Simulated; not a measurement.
# Phonons of CdO

CdO (space group P6₃/mmc, No. 194); a = 3.253 Å and c = 5.717 Å. Frequencies computed with PBEsol from force constants that density-functional perturbation theory gave on 3 × 3 × 2 wavevectors (a plane-wave cutoff of 420 eV and 15 × 15 × 8 k-points), at the computed lattice constants. The density of states is smoothed a little.

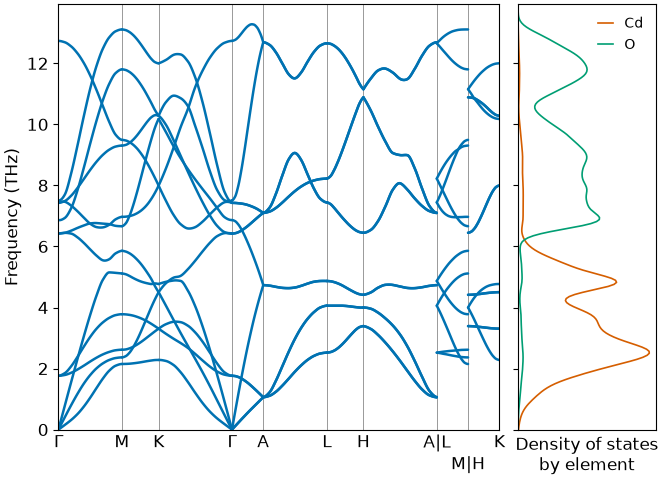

12 branches are drawn, three for each of the four atoms of the primitive cell. On the lines shown the spectrum ends at 13.27 THz, between A and Γ, about 40 % of the way from A. In the lowest 30 % of the frequency range Cd has 95 % of the density of states, in the highest quarter O has 98 %. Half of the modes lie below 6.33 THz, and the density of states is highest near 2.49 THz. At 300 K the thermal energy kT corresponds to 6.25 THz; the harmonic heat capacity then reaches 90 % of the classical 3R per mole of atoms. The zero-point energy comes to 40 meV per atom.

This is a hypothetical crystal: its structure was drawn up for calculations, not measured.

Cost of the run (DFPT phonons, PBEsol, CdO, 4 atoms, k-mesh 15×15×8, cutoff 420 eV, q-mesh 3×3×2): 12 min of wall time on 4 threads of Arm Neoverse V1, shared host.
